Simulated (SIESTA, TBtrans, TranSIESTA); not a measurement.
# Green-function transport: Pt chain with one Ti atom in line (relaxed at zero bias, lead layers held), part 3 of 5

Aim: the current through Pt chain with one Ti atom in line (relaxed at zero bias, lead layers held) as the bias grows, with the potential solved under bias. The current runs along the third cell vector; the first and last atoms are layers of the leads.

SIESTA 5.4.2, TranSIESTA 5.4.2 and TBtrans 5.4.2; LDA, numerical atomic orbitals (DZP), PseudoDojo norm-conserving files converted to PSML; Green functions with half-infinite leads (the session's first sound run).

So far, transmission at the Fermi level: step 5 (T(E) at 0 V, case first run) 1.34. Also open channels of the lead: step 5 4.00.

## Step 6: Self-consistent junction under bias, bias 0.25 V

This step: LDA, numerical atomic orbitals (DZP), PseudoDojo norm-conserving files converted to PSML; open system by non-equilibrium Green functions (TranSIESTA 5.4.2).

The lower lead's level is set to +0.125 eV and the upper one's to -0.125 eV. The run starts from the density of the voltage before, since a large jump in bias often fails to converge.

DEV.fdf reads:

```
SystemLabel DEV
NumberOfAtoms 13
NumberOfSpecies 2
%block ChemicalSpeciesLabel
  1 78 Pt
  2 22 Ti
%endblock ChemicalSpeciesLabel
LatticeConstant 1.0 Ang
%block LatticeVectors
  9.000000 0.000000 0.000000
  0.000000 9.000000 0.000000
  0.000000 0.000000 30.966800
%endblock LatticeVectors
AtomicCoordinatesFormat Ang
%block AtomicCoordinatesAndAtomicSpecies
  4.500000 4.500000 1.200000 1
  4.500000 4.500000 3.600000 1
  4.500000 4.500000 6.000000 1
  4.500000 4.500000 8.400000 1
  4.500000 4.500000 10.782369 1
  4.500000 4.500000 13.320309 1
  4.500000 4.500000 15.483402 2
  4.500000 4.500000 17.646492 1
  4.500000 4.500000 20.184428 1
  4.500000 4.500000 22.566800 1
  4.500000 4.500000 24.966800 1
  4.500000 4.500000 27.366800 1
  4.500000 4.500000 29.766800 1
%endblock AtomicCoordinatesAndAtomicSpecies
XC.Functional LDA
XC.Authors PW92
PAO.BasisSize DZP
PAO.EnergyShift 0.01 Ry
PAO.SplitNorm 0.15
Mesh.Cutoff 300 Ry
ElectronicTemperature 300 K
Spin non-polarized
MaxSCFIterations 120
SCF.MustConverge true
SCF.DM.Tolerance 0.002
SCF.H.Tolerance 0.03 eV
TS.SCF.DM.Tolerance 0.0001
TS.SCF.H.Tolerance 3.675e-04 Ry
SCF.Mixer.Method Pulay
SCF.Mixer.Weight 0.1
SCF.Mixer.History 4
WriteMullikenPop 1
%block kgrid.MonkhorstPack
  1 0 0 0.0
  0 1 0 0.0
  0 0 5 0.0
%endblock kgrid.MonkhorstPack
%block TS.Elecs
  Left
  Right
%endblock TS.Elecs
%block TS.Elec.Left
  HS ELEC.TSHS
  DM-init bulk
  chemical-potential Left
  semi-inf-direction -A3
  electrode-position 1
  bulk true
  Eta 0.0001 eV
  Out-of-core true
  tbt.Out-of-core false
%endblock TS.Elec.Left
%block TS.Elec.Right
  HS ELEC.TSHS
  DM-init bulk
  chemical-potential Right
  semi-inf-direction +A3
  electrode-position end -1
  bulk true
  Eta 0.0001 eV
  Out-of-core true
  tbt.Out-of-core false
%endblock TS.Elec.Right
%block TS.ChemPots
  Left
  Right
%endblock TS.ChemPots
%block TS.ChemPot.Left
  mu V/2
  contour.eq
    begin
      C-Left
      T-Left
    end
%endblock TS.ChemPot.Left
%block TS.Contour.C-Left
  part circle
  from -120.0 eV + V/2 to -10 kT + V/2
  points 40
  method g-legendre
%endblock TS.Contour.C-Left
%block TS.Contour.T-Left
  part tail
  from prev to inf
  points 10
  method g-fermi
%endblock TS.Contour.T-Left
%block TS.ChemPot.Right
  mu -V/2
  contour.eq
    begin
      C-Right
      T-Right
    end
%endblock TS.ChemPot.Right
%block TS.Contour.C-Right
  part circle
  from -120.0 eV - V/2 to -10 kT - V/2
  points 40
  method g-legendre
%endblock TS.Contour.C-Right
%block TS.Contour.T-Right
  part tail
  from prev to inf
  points 10
  method g-fermi
%endblock TS.Contour.T-Right
TS.Elecs.Neglect.Principal true
TS.Contours.Eq.Pole 2.5 eV
%block TS.Contours.nEq
  neq
%endblock TS.Contours.nEq
%block TS.Contour.nEq.neq
  part line
  from -|V|/2 - 5 kT to |V|/2 + 5 kT
  delta 0.02 eV
  method mid-rule
%endblock TS.Contour.nEq.neq
SaveElectrostaticPotential true
DM.UseSaveDM true
SolutionMethod transiesta
TS.Voltage 0.25 eV
TS.SCF.dQ.Converge false
TS.Contours.nEq.Eta 0.005 eV
```

Command:

```sh
OMP_NUM_THREADS=1 mpirun -n 4 siesta DEV.fdf > main.scf0.25.out
```

The log of the run:

```text
[set-up: chosen lines alone; mixer, timer, moment and ruler lines and repeats of a warning are left out throughout]
                           *  WELCOME TO SIESTA  *
reinit: Reading from file DEV.fdf
reinit: System Label: DEV
Semicore shell(s) with  8 electrons included in the valence for Pt
Semicore shell(s) with  8 electrons included in the valence for Ti
# WARNING: This information might be incomplete!
siesta: System type = chain
initatomlists: Number of atoms, orbitals, and projectors:     13   247   402
redata: Spin configuration                          = none
redata: Mesh Cutoff                                 =   300.0000 Ry
redata: Max. number of SCF Iter                     =      120
Total number of electrons:   228.000000
siesta: k-grid: Number of k-points = 3
ts: Voltage                                         =    0.2500 Volts
ts: Electronic temperature                          =  300.000000 K
ts: Solution method                                 =    BTD
ts:           >> Electrodes <<
ts: >> Left
ts:   Semi-infinite direction for electrode         = negative wrt. E3
ts:   Chemical shift                                =    0.125000 eV
ts:   Electronic temperature                        =  300.000000 K
ts:   Bulk H, S in electrode region                 =    T
ts: >> Right
ts:   Semi-infinite direction for electrode         = positive wrt. E3
ts:   Chemical shift                                =   -0.125000 eV
ts:   Electronic temperature                        =  300.000000 K
ts:   Bulk H, S in electrode region                 =    T
ts:            >> Residual contour <<
ts:    Number of poles                              =   16
ts:    Number of poles                              =   16
ts:          >> Equilibrium contour <<
ts:         >> non-Equilibrium contour <<
 Left principal cell is perfect!
 Right principal cell is perfect!
Attempting to read DM, EDM from TSDE file... Succeeded...
                     *  WELCOME TO TRANSIESTA  *
InitMesh: MESH = 96 x 96 x 324 = 2985984
InitMesh: Mesh cutoff (required, used) =   300.000   302.552 Ry
[...]
transiesta: Charge distribution, target =    228.00000
Total charge                  [Q]  :    227.96843
Device                        [D]  :     83.17964
Left                          [E1] :    71.24045
Left                 / device [C1] :     0.77417
Right                         [E2] :    71.24045
Right                / device [C2] :     0.77417
Other                         [O]  :      0.75955
Excess charge                [dQ]  : -3.15735E-02
ts-q:         D        E1        C1        E2        C2         dQ
ts-q:    83.177    71.240     0.767    71.240     0.774 -0.417E-01
[...]
iscf     Eharris(eV)        E_KS(eV)     FreeEng(eV)     dDmax    Ef(eV) dHmax(eV)
ts-scf:    1   -54052.536619   -54053.252610   -54053.252610  0.117354 -5.485564  2.463932
ts-q:    83.042    71.240     0.783    71.240     0.765 -0.169E+00
ts-scf:    2   -54044.338246   -54050.766357   -54050.766357  0.243949 -5.485564  8.389369
ts-q:    83.368    71.240     0.765    71.240     0.773  0.146E+00
ts-scf:    3   -54056.154293   -54054.761083   -54054.761083  0.204536 -5.485564  1.829779
ts-q:    83.238    71.240     0.768    71.240     0.775  0.215E-01
ts-scf:    4   -54053.130603   -54053.975560   -54053.975560  0.033138 -5.485564  0.819903
ts-q:    83.181    71.240     0.770    71.240     0.776 -0.319E-01
ts-scf:    5   -54053.271502   -54053.636535   -54053.636535  0.022200 -5.485564  0.048642
ts-q:    83.182    71.240     0.770    71.240     0.777 -0.309E-01
ts-scf:    6   -54053.669502   -54053.652851   -54053.652851  0.002240 -5.485564  0.027943
ts-q:    83.180    71.240     0.770    71.240     0.777 -0.325E-01
ts-scf:    7   -54053.639639   -54053.646471   -54053.646471  0.001527 -5.485564  0.018539
ts-q:    83.181    71.240     0.770    71.240     0.777 -0.316E-01
ts-scf:    8   -54053.666254   -54053.656228   -54053.656228  0.000856 -5.485564  0.008224
ts-q:    83.181    71.240     0.771    71.240     0.777 -0.314E-01
ts-scf:    9   -54053.661419   -54053.658787   -54053.658787  0.000829 -5.485564  0.007650
ts-q:    83.180    71.240     0.771    71.240     0.777 -0.319E-01
ts-scf:   10   -54053.647706   -54053.653337   -54053.653337  0.000797 -5.485564  0.009143
ts-q:    83.181    71.240     0.771    71.240     0.777 -0.311E-01
ts-scf:   11   -54053.665615   -54053.659335   -54053.659335  0.000806 -5.485564  0.006339
ts-q:    83.181    71.240     0.771    71.240     0.777 -0.314E-01
ts-scf:   12   -54053.653831   -54053.656629   -54053.656629  0.000115 -5.485564  0.004998
ts-q:    83.181    71.240     0.771    71.240     0.777 -0.314E-01
ts-scf:   13   -54053.654621   -54053.655625   -54053.655625  0.000205 -5.485564  0.002744
ts-q:    83.181    71.240     0.771    71.240     0.777 -0.315E-01
ts-scf:   14   -54053.652390   -54053.654024   -54053.654024  0.000129 -5.485564  0.001433
ts-q:    83.181    71.240     0.771    71.240     0.777 -0.315E-01
ts-scf:   15   -54053.651549   -54053.652796   -54053.652796  0.000159 -5.485564  0.000680
ts-q:    83.181    71.240     0.771    71.240     0.777 -0.315E-01
ts-scf:   16   -54053.653884   -54053.653336   -54053.653336  0.000047 -5.485564  0.000378
SCF Convergence by DM+H criterion
max |DM_out - DM_in|         :     0.0000471554
max |H_out - H_in|      (eV) :     0.0003782805
     Q(TS) - Q(dev)          :    -0.0315048727
SCF cycle converged after 16 iterations
[...]
siesta: E_KS(eV) =           -44219.0651
[...]
Max    1.033830    constrained
[...]
Max    1.033830    constrained
[...]
transiesta: Charge distribution, target =    228.00000
Total charge                  [Q]  :    227.96850
Device                        [D]  :     83.18085
Left                          [E1] :    71.24045
Left                 / device [C1] :     0.77060
Right                         [E2] :    71.24045
Right                / device [C2] :     0.77660
Other                         [O]  :      0.75955
Excess charge                [dQ]  : -3.15049E-02
[...]
siesta: Final energy (eV):
siesta:  Band Struct. =   -7841.949585
siesta:       Kinetic =   12863.866930
siesta:       Hartree =   32241.554694
siesta:         Edftu =       0.000000
siesta:       Eso     =       0.000000
siesta:    Ext. field =       0.000000
siesta:         Exch. =   -7280.174626
siesta:         Corr. =    -642.255449
siesta:     Bulk bias =       0.000000
siesta:   Exch.-corr. =   -7922.430075
siesta:  Ion-electron =  -79398.139900
siesta:       Ion-ion =   -2003.916753
siesta:       Ekinion =       0.000000
siesta: D3 dispersion =       0.000000
siesta:         Total =  -44219.065105
ts:         E-dN  =       1.957516
ts:     Band Stru =   -2887.332158
ts:       Kinetic =    4730.470521
ts:      Ion-elec =  -81099.331723
ts:         Total =  -54053.653336
siesta:         Fermi =      -5.485564
siesta: Atomic forces (eV/Ang):
siesta:      1    0.000000    0.000000   -0.103292
siesta:      2   -0.000000    0.000000    0.002159
siesta:      3    0.000000   -0.000000    0.116958
siesta:      4   -0.000000   -0.000000    0.535382
siesta:      5    0.000000   -0.000000   -1.033830
siesta:      6   -0.000000   -0.000000    0.016346
siesta:      7    0.000000    0.000000   -0.187393
siesta:      8    0.000000   -0.000000    0.070155
siesta:      9   -0.000000    0.000000    0.880722
siesta:     10    0.000000    0.000000   -0.218967
siesta:     11   -0.000000   -0.000000   -0.061733
siesta:     12    0.000000   -0.000000    0.007146
siesta:     13   -0.000000   -0.000000   -0.106105
siesta: ----------------------------------------
siesta:    Tot    0.000000   -0.000000   -0.082451
[...]
WARNING: BASIS_ENTHALPY and BASIS_HARRIS_ENTHALPY files are deprecated. They will be removed in future releases.
[...]
Mulliken Atomic Populations:
Atom #   charge [q] valence [e]  Species
     1    -0.000000   18.000000  Pt
     2    -0.000000   18.000000  Pt
     3    -0.000536   18.000536  Pt
     4    -0.004987   18.004987  Pt
     5    -0.082498   18.082498  Pt
     6     0.188222   17.811778  Pt
     7    -0.170719   12.170719  Ti
     8     0.175721   17.824279  Pt
     9    -0.065175   18.065175  Pt
    10    -0.008159   18.008159  Pt
    11    -0.000364   18.000364  Pt
    12     0.000000   18.000000  Pt
    13     0.000000   18.000000  Pt
--------------------
 Total     0.031505
[...]
dhscf: Vacuum level (max, mean) =    0.277697   -0.078597 eV
[...]
Job completed
Job completed
```

It took 9.8 s on 4 MPI ranks of Arm Neoverse V2, shared host; peak memory 1 GiB.

This step gave:

| Quantity | Value |
| --- | --- |
| excess charge of the open region | -0.0315 e |

The potential energy less that at 0 V, bias 0.25 V oscillates, so the rows of the table below give means over windows of 2 Å about each position, cut where the curve ends. Its maxima inside the range that stand out by 2 % of the span (Å: eV): 10.5: 0.125, 14.4: 0.0355, 17.9: -0.00578, 22.8: -0.102. Its minima: 7.6: 0.101, 13.1: 0.0107, 16.5: -0.0336, 20.6: -0.120.

Electrostatic, mean over the points within 1.5 Å of the atoms' projections. Potential energy less that at 0 V, bias 0.25 V against z; means over each step:

| z (Å) | potential energy less that at 0 V, bias 0.25 V (eV) |
| --- | --- |
| 0 | 0.123 |
| 2 | 0.118 |
| 4 | 0.110 |
| 6 | 0.104 |
| 8 | 0.102 |
| 10 | 0.113 |
| 12 | 0.0560 |
| 14 | 0.0240 |
| 16 | -0.0123 |
| 18 | -0.0181 |
| 20 | -0.0977 |
| 22 | -0.106 |
| 24 | -0.103 |
| 26 | -0.108 |
| 28 | -0.115 |
| 30 | -0.122 |

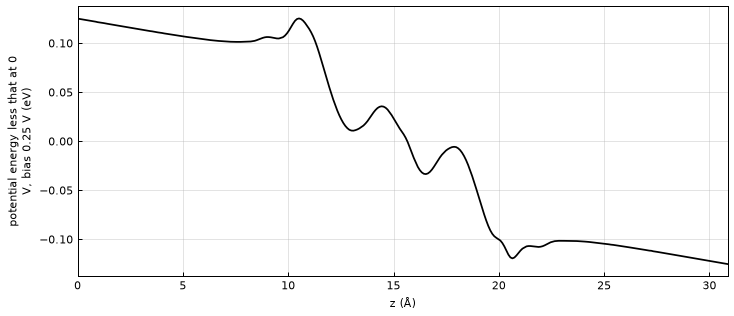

Potential energy less that at 0 V, bias 0.25 V, plotted against z.

The open region is not held to a fixed charge; it ends 0.032 electron under neutrality, which can shift levels.

## Step 7: Transmission and current under bias, bias 0.25 V

This step: LDA, numerical atomic orbitals (DZP), PseudoDojo norm-conserving files converted to PSML; open system by non-equilibrium Green functions (TBtrans 5.4.2).

The transmission is formed anew from the Hamiltonian under bias, and the current is its integral weighted by the difference of the leads' Fermi functions.

TBT.fdf reads:

```
TS.Voltage 0.25 eV
%block TBT.k
  1 0 0 0.0
  0 1 0 0.0
  0 0 1 0.0
%endblock TBT.k
%block TBT.Contour.line
  from -2.0125 eV to 2.0125 eV
  delta 0.025 eV
  method mid-rule
%endblock TBT.Contour.line
TBT.T.Bulk true
TBT.DOS.Gf true
TBT.T.Eig 3
TBT.Elecs.Eta 0.0001 eV
TBT.DOS.A true
TBT.Current.Orb true
%include DEV.fdf
```

Command:

```sh
OMP_NUM_THREADS=1 mpirun -n 4 tbtrans TBT.fdf > main.tbt0.25.out
```

The log of the run:

```text
[set-up: chosen lines alone; mixer, timer, moment and ruler lines and repeats of a warning are left out throughout]
                           *  WELCOME TO TBtrans  *
reinit: Reading from file TBT.fdf
reinit: System Label: DEV
tbt: Number of transport k-points = 1
tbt: Electronic temperature (reference)             =  300.0000 K
tbt: Voltage                                        =    0.2500 Volts
tbt:           >> Electrodes <<
tbt: >> Left
tbt:   Chemical shift                               =    0.125000 eV
tbt:   Electronic temperature                       =  300.000000 K
tbt:   Electrode self-energy imaginary Eta          =  0.1000E-03 eV
tbt: >> Right
tbt:   Chemical shift                               =   -0.125000 eV
tbt:   Electronic temperature                       =  300.000000 K
tbt:   Electrode self-energy imaginary Eta          =  0.1000E-03 eV
ts:              >> TBtrans contour <<
 Left principal cell is perfect!
 Right principal cell is perfect!
Region (5): [A]-device
  [ 5 -- 9 ]
  [ 1 -- 4 ]
  [ 5 -- 7 ]
  [ 10 -- 13 ]
  [ 7 -- 9 ]
Region (3): [TRI] device region
tbt: [memory] sum of electrode and sparse: 1.105 MB
tbt: Estimated file size of DEV.TBT.nc: 4.598 MB
[...]
Currents (ensure entire Fermi function window):
Left -> Right, V [V] / I [A]: 0.250000     V / 0.128779E-04 A
Left -> Right, V [V] / P [W]: 0.250000     V / -.160302E-05 W
```

The job ended after 2.4 s (4 MPI ranks; peak memory 0.19 GiB).

This step gave:

* transmission at the Fermi level: 1.335
* current: 2.58e-5 A, both spins

One spin; bias 0.25 V. Transmission against energy, zero at the mean Fermi level:

| energy (eV) | transmission |
| --- | --- |
| -2.0000 | 1.11 |
| -1.7500 | 0.674 |
| -1.5000 | 1.12 |
| -1.4500 | 1.25 |
| -1.2500 | 1.16 |
| -1.0000 | 1.14 |
| -0.7500 | 1.17 |
| -0.5000 | 1.22 |
| -0.2500 | 1.29 |
| 0.0000 | 1.33 |
| 0.0750 | 1.34 |
| 0.2500 | 1.22 |
| 0.5000 | 1.08 |
| 0.7500 | 0.846 |
| 1.0000 | 0.864 |
| 1.2500 | 0.882 |
| 1.3750 | 0.966 |
| 1.5000 | 0.881 |
| 1.7500 | 0.897 |
| 2.0000 | 0.910 |

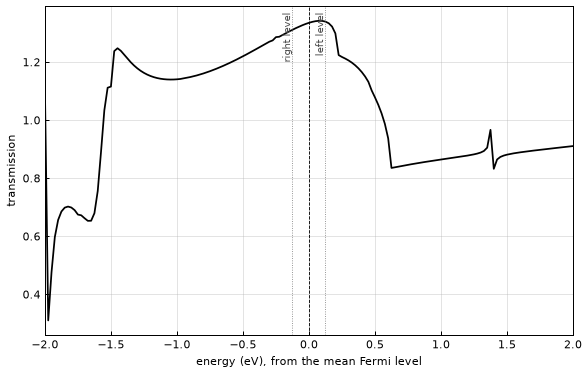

Transmission, plotted against energy.

The current is 25.8 μA for both spins, so I/V is 1.33 G0. TBtrans prints one spin, half of that. By hand: Landauer's sum over the window from -0.125 to 0.125 eV: T at five even points is 1.31, 1.32, 1.33, 1.34, 1.34, Simpson's rule gives a mean of 1.33, and I ≈ 77.48 µS × 1.33 × 0.25 V = 25.8 μA, with sharp Fermi edges.

## Step 8: The open system under bias, bias 0.5 V

This step: LDA, numerical atomic orbitals (DZP), PseudoDojo norm-conserving files converted to PSML; open system by non-equilibrium Green functions (TranSIESTA 5.4.2).

The bias moves on to 0.5 V from the last converged density.

DEV.fdf: that of step 6 with these lines changed.

```diff
@@ -136,3 +136,3 @@
 SolutionMethod transiesta
-TS.Voltage 0.25 eV
+TS.Voltage 0.5 eV
 TS.SCF.dQ.Converge false
```

Command:

```sh
OMP_NUM_THREADS=1 mpirun -n 4 siesta DEV.fdf > main.scf0.5.out
```

The log of the run:

```text
[...]
initatomlists: Number of atoms, orbitals, and projectors:     13   247   402
siesta: k-grid: Number of k-points = 3
ts: Voltage                                         =    0.5000 Volts
Attempting to read DM, EDM from TSDE file... Succeeded...
InitMesh: MESH = 96 x 96 x 324 = 2985984
[...]
iscf     Eharris(eV)        E_KS(eV)     FreeEng(eV)     dDmax    Ef(eV) dHmax(eV)
[...]
ts-scf:   11   -54053.612491   -54053.612168   -54053.612168  0.000661 -5.485564  0.003683
ts-q:    83.187    71.240     0.765    71.240     0.776 -0.314E-01
[...]
ts-q:    83.187    71.240     0.765    71.240     0.776 -0.314E-01
ts-scf:   14   -54053.608579   -54053.608062   -54053.608062  0.000073 -5.485564  0.001184
[...]
SCF Convergence by DM+H criterion
max |DM_out - DM_in|         :     0.0000733660
max |H_out - H_in|      (eV) :     0.0011835466
     Q(TS) - Q(dev)          :    -0.0314425171
SCF cycle converged after 14 iterations
Total charge                  [Q]  :    227.96856
Excess charge                [dQ]  : -3.14425E-02
siesta:         Total =  -44219.019830
siesta:         Fermi =      -5.485564
dhscf: Vacuum level (max, mean) =    0.402694   -0.076318 eV
Job completed
```

Run time: 9.4 s. Hardware: 4 MPI ranks; peak memory 1 GiB.

The potential energy less that at 0 V, bias 0.5 V oscillates, so the rows of the table below give means over windows of 2 Å about each position, cut where the curve ends. Its maxima inside the range that stand out by 2 % of the span (Å: eV): 10.5: 0.248, 14.4: 0.0769, 17.9: -0.00306, 23.6: -0.206. Its minima: 7.7: 0.201, 13.0: 0.0295, 16.5: -0.0637, 20.6: -0.241.

Electrostatic, mean over the points within 1.5 Å of the atoms' projections. Potential energy less that at 0 V, bias 0.5 V against z; means over each step:

| z (Å) | potential energy less that at 0 V, bias 0.5 V (eV) |
| --- | --- |
| 0 | 0.246 |
| 2 | 0.235 |
| 4 | 0.220 |
| 6 | 0.207 |
| 8 | 0.203 |
| 10 | 0.225 |
| 12 | 0.115 |
| 14 | 0.0553 |
| 16 | -0.0152 |
| 18 | -0.0292 |
| 20 | -0.195 |
| 22 | -0.215 |
| 24 | -0.207 |
| 26 | -0.216 |
| 28 | -0.229 |
| 30 | -0.244 |

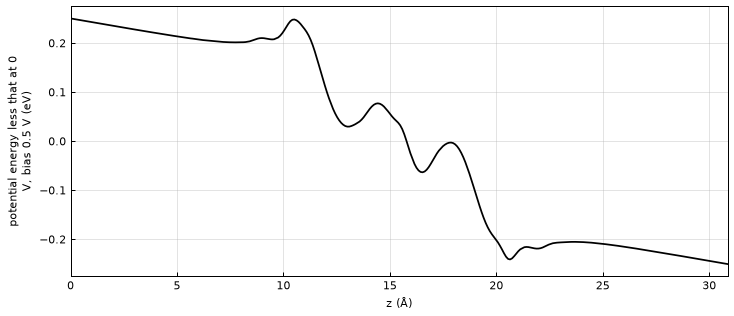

Potential energy less that at 0 V, bias 0.5 V against z.

The open region is not held to a fixed charge; it ends 0.031 electron under neutrality, which can shift levels.

[end of part 3 of 5]

[Logs are printed without paths, hosts, clocks, repeated set-up lines and the standing remarks that a program may print on its own settings, such as how far it seeks lower states.]

[Hosts, paths, dates, database ids (printed as entryN), source tags and the programs' standing remarks are cut or masked in the printed files.]

[The hand estimate by Mott's formula is printed only where it lies within 25 % of the full integral.]
